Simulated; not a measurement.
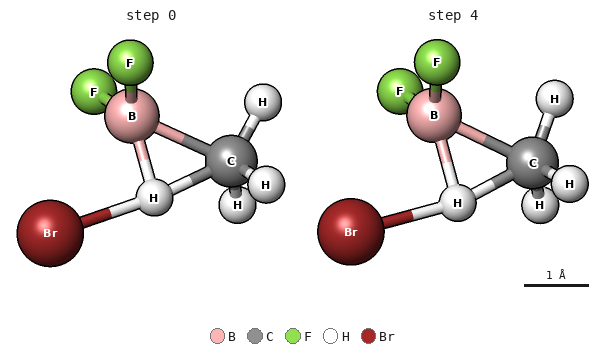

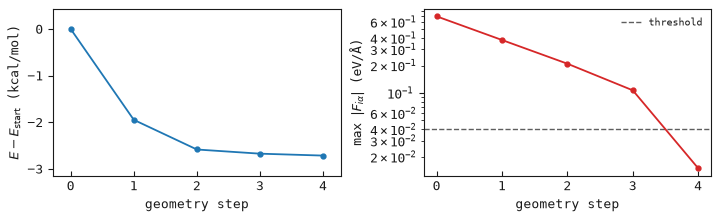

First and last geometry of a constrained relaxation of CH₄BBrF₂, with the history of the run. Style: ball-and-stick. Shown at a tilt.

The reaction that was planned forms B1–Br6, C2–H5 and breaks B1–C2, H5–Br6 (atoms numbered from 1 in input order).

The calculation used RKS PBE0-D4/def2-SVP. (held fixed: the distance between atoms 1 (B) and 6 (Br), the distance between atoms 2 (C) and 5 (H), the distance between atoms 1 (B) and 2 (C), the distance between atoms 5 (H) and 6 (Br), counting from 1; force threshold 0.04 eV/Å; at most 150 steps)

Read the history and describe the run.

It converged. An H atom moves most after the best rigid fit: 0.18 Å. By element the largest moves are H 0.18 Å, F 0.08 Å, Br 0.03 Å, C 0.03 Å, B 0.01 Å. Near-neighbour distances that change, for instance: B–H 1.343 → 1.440 Å, C–H 1.089 → 1.097 Å. Bond angles that change, for instance: B–C–H 96.2° → 85.8°, B–H–Br 95.6° → 92.3°, F–B–F 117.7° → 121.0°. After 4 geometry steps the energy has fallen by 2.71 kcal/mol. Largest force component left free by the constraints: 0.69 eV/Å at the start, 0.015 eV/Å at the end.

| step | E − E(0), kcal/mol | largest force component, eV/Å |
| --- | --- | --- |
| 0 | 0.00 | 0.6925 |
| 1 | -1.95 | 0.3811 |
| 2 | -2.58 | 0.2095 |
| 3 | -2.67 | 0.1070 |
| 4 | -2.71 | 0.0150 |

The PBE0-D4/def2-SVP run behind this (9 atoms in its input) took 6 s of wall time on 8 threads of AMD EPYC 7R43. Command: `dft run in.yaml --threads 8 --pin off --events-out ev --progress --plain --max-ram 19148MiB`. The host was shared, and the program was a development build.
